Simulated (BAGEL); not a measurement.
# HF/3-21G (density fitting with qzvpp-jkfit) run of ZnH2S (SMILES [SH][ZnH])

Aim: the energy change on altering one bond length of ZnH2S at HF/3-21G (density fitting with qzvpp-jkfit), from 2 runs. 

The results are computed with BAGEL 1.2.2.

23 further runs of the same task are left out: 5 that didn't finish, 18 set aside as unsound or not needed.

**1. The system as given**

ZnH2S: 4 atoms, total charge 0, spin state singlet. SMILES: `[SH][ZnH]`. The coordinates come from a PBE0-D4/def2-TZVP relaxation.

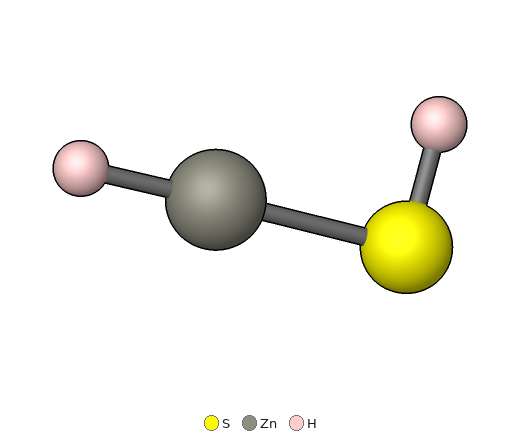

Viewed from a chosen angle; sulfur yellow, zinc grey, hydrogen pink.

**2. The energy at HF/3-21G (density fitting with qzvpp-jkfit)**

File input.json:

```json
{ "bagel": [

{
  "title": "molecule",
  "basis": "3-21g",
  "df_basis": "qzvpp-jkfit",
  "angstrom": "true",
  "geometry": [
    { "atom": "S", "xyz": [      -0.078900,      -1.468800,       0.308900 ] },
    { "atom": "Zn", "xyz": [      -0.340600,       0.563600,      -0.412000 ] },
    { "atom": "H", "xyz": [       1.019100,      -1.144800,       1.014800 ] },
    { "atom": "H", "xyz": [      -0.544000,       1.989700,      -0.932000 ] }
  ]
},

{ "title": "hf" },

{ "title": "print", "file": "orbitals.molden", "orbitals": "true" }

]}
```

Command:

```
$ BAGEL_NUM_THREADS=1 BAGEL input.json > input.out
```

Standard output:

```text
* using 1 threads per process

  ===============================================================
  ===============================================================

  *** Geometry ***

  { "atom" : "S", "xyz" : [     -0.149099,     -2.775630,      0.583736 ] },
  { "atom" : "Zn", "xyz" : [     -0.643641,      1.065050,     -0.778567 ] },
  { "atom" : "H", "xyz" : [      1.925820,     -2.163358,      1.917694 ] },
  { "atom" : "H", "xyz" : [     -1.028011,      3.759988,     -1.761225 ] },

  Number of auxiliary basis functions:      428

  Since a DF basis is specified, we compute 2- and 3-index integrals:
    o Being stored without compression. Storage requirement is 0.007 GB

  Number of basis functions:       44
  Number of electrons      :       48

    * METHOD: MOLECULE                             0.12

  *** RHF ***

  === Nuclear Repulsion ===
   142.0954233972

      * DIIS with orbital gradients will be used.

  === RHF iteration (3-21g) ===
      0      -2165.66360372          0.01074100           0.03
      1      -2165.70034675          0.00375694           0.03
      2      -2165.70448767          0.00113698           0.03
      3      -2165.70489811          0.00028589           0.03
      4      -2165.70494217          0.00010950           0.03
      5      -2165.70494798          0.00002014           0.02
      6      -2165.70494830          0.00000286           0.02
      7      -2165.70494831          0.00000054           0.02
      8      -2165.70494831          0.00000021           0.02
      9      -2165.70494831          0.00000007           0.03
     10      -2165.70494831          0.00000002           0.03
     11      -2165.70494831          0.00000001           0.03
    * SCF iteration converged.

    * Permanent dipole moment:
           (   -0.282957,    -0.838886,     0.016035) a.u.

    * METHOD: HF                                   0.46

    * METHOD: PRINT                                0.01

  ===============================================================
```

Run time: 1.5 s. Hardware: 1 thread of Intel Xeon Platinum 8488C (Sapphire Rapids), shared host; peak memory 0.08 GiB.

**3. The distorted shape, same level**

File job.json:

```json
{ "bagel": [

{
  "title": "molecule",
  "basis": "3-21g",
  "df_basis": "qzvpp-jkfit",
  "angstrom": true,
  "geometry": [
    { "atom": "S", "xyz": [      -0.957300,      -1.728000,      -0.255820 ] },
    { "atom": "Zn", "xyz": [      -1.219000,       0.304400,      -0.976720 ] },
    { "atom": "H", "xyz": [       1.019100,      -1.144800,       1.014800 ] },
    { "atom": "H", "xyz": [      -1.422400,       1.730500,      -1.496720 ] }
  ]
},

{ "title": "hf" },

{ "title": "print", "file": "orbitals.molden", "orbitals": true }

]}
```

Command:

```
$ BAGEL_NUM_THREADS=1 BAGEL job.json > job.out
```

Standard output:

```text
* using 1 threads per process

  ===============================================================
  ===============================================================

  *** Geometry ***

  { "atom" : "S", "xyz" : [     -1.809035,     -3.265447,     -0.483430 ] },
  { "atom" : "Zn", "xyz" : [     -2.303576,      0.575233,     -1.845733 ] },
  { "atom" : "H", "xyz" : [      1.925820,     -2.163358,      1.917694 ] },
  { "atom" : "H", "xyz" : [     -2.687946,      3.270171,     -2.828391 ] },

  Number of auxiliary basis functions:      428

  Since a DF basis is specified, we compute 2- and 3-index integrals:
    o Being stored without compression. Storage requirement is 0.007 GB

  Number of basis functions:       44
  Number of electrons      :       48

    * METHOD: MOLECULE                             0.12

  *** RHF ***

  === Nuclear Repulsion ===
   137.9660047941

      * DIIS with orbital gradients will be used.

  === RHF iteration (3-21g) ===
      0      -2165.47317680          0.01584881           0.03
      1      -2165.53111942          0.01133363           0.02
      2      -2165.56931306          0.00145229           0.02
      3      -2165.57083417          0.00028224           0.02
      4      -2165.57089136          0.00010458           0.02
      5      -2165.57089763          0.00005253           0.02
      6      -2165.57089924          0.00001908           0.02
      7      -2165.57089965          0.00001103           0.02
      8      -2165.57089983          0.00000272           0.02
      9      -2165.57089983          0.00000080           0.02
     10      -2165.57089983          0.00000030           0.03
     11      -2165.57089983          0.00000012           0.03
     12      -2165.57089983          0.00000005           0.03
     13      -2165.57089983          0.00000002           0.03
     14      -2165.57089983          0.00000001           0.02
     15      -2165.57089983          0.00000001           0.02
    * SCF iteration converged.

    * Permanent dipole moment:
           (   -0.048773,    -0.712458,     0.151574) a.u.

    * METHOD: HF                                   0.52

    * METHOD: PRINT                                0.00

  ===============================================================
```

Wall time 1.6 s (1 thread of Intel Xeon Platinum 8488C (Sapphire Rapids), shared host); peak memory 0.08 GiB.

**4. What came out**

At HF/3-21G (density fitting with qzvpp-jkfit):

```
                                                         quantity           value
                                        first shape: total energy  -2165.70495 Eh
                                       first shape: dipole moment          2.25 D
                                         first shape: HOMO energy       -10.11 eV
                                         first shape: LUMO energy         1.33 eV
                                       first shape: HOMO–LUMO gap        11.45 eV
                                    distorted shape: total energy  -2165.57090 Eh
                                   distorted shape: dipole moment          1.86 D
                                     distorted shape: HOMO energy       -10.28 eV
                                     distorted shape: LUMO energy        -1.00 eV
                                   distorted shape: HOMO–LUMO gap         9.28 eV
energy change with the S1–H3 bond stretched from 1.345 to 2.421 Å        3.648 eV
```

One bond (distorted shape) is far stretched, which a spin-restricted single reference describes badly; a broken-symmetry solution may lie lower. With the S1–H3 bond stretched from 1.345 to 2.421 Å the energy rises by 3.65 eV (352 kJ/mol). The first shape isn't relaxed at this level, so the change isn't measured from a minimum. A restricted reference can't describe the breaking bond well at this length.
